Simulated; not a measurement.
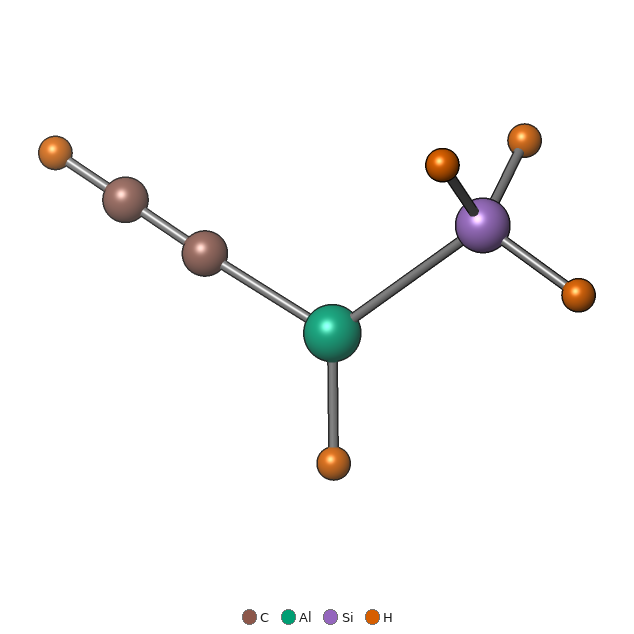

Computed geometry: PBE0-D4/def2-TZVP optimisation. No frequency run is at hand to confirm it as a minimum.

**Which formula does it have?**

C2H5AlSi, 9 atoms: 2 carbon, 5 hydrogen, 1 aluminium and 1 silicon.

**What is the point group of this geometry?**

Cs.

The parts below concern this one geometry. Atoms keep their numbers from picture to picture.

**Electronic properties**

No frequency run is at hand to confirm it as a minimum. Method: RKS PBE-D4/def2-TZVPP.

**What is the dispersion correction?**

−16.1 kJ/mol.

**Charges**

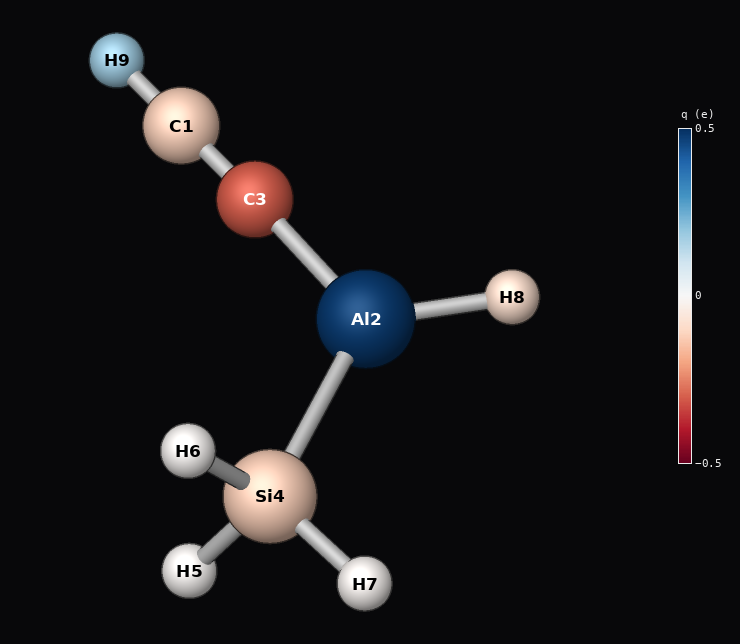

Atoms are coloured by their Mulliken charges. No frequency run is at hand to confirm it as a minimum. Level of theory: RKS PBE0-D4/def2-TZVP.

**Which atom carries the highest charge (most positive or least negative)?**

Al2 (0.48 e).

**And the lowest?**

C3 (−0.30 e).

Give the Mulliken charges atom by atom.

```tsv
atom	value (e)
C1	−0.12
Al2	0.48
C3	−0.30
Si4	−0.12
H5	−0.01
H6	−0.01
H7	−0.01
H8	−0.08
H9	0.18
```

**Dipole moment**

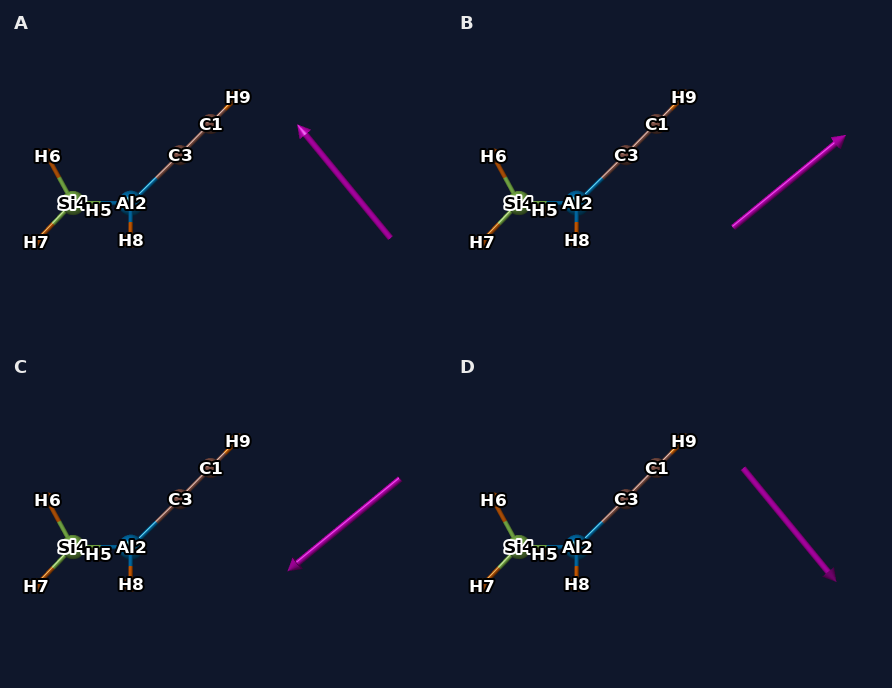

The same molecule four times, each with an arrow. No frequency run is at hand to confirm it as a minimum. Method: RKS PBE0-D4/def2-TZVP.

**Which arrow points along the dipole moment, from the negative to the positive end?**

B. The dipole moment is 0.62 D; it points from the side of H7 to the side of H9 (the outermost atoms at the two ends).

Mulliken values depend strongly on the basis set and can even reverse the polarity of a bond.

Wall-clock times with 9 atoms in the input: PBE-D4/def2-TZVPP, 2.7 s; PBE0-D4/def2-TZVP, 25 s. They ran on 2 threads of Intel Xeon Platinum 8175M. Launch command: `dft run in.yaml --threads 2 --pin off --events-out ev --progress --plain --max-ram 4352MiB`. The times give a sense of scale, and aren't a controlled comparison. The hosts were shared, and the program was a development build.
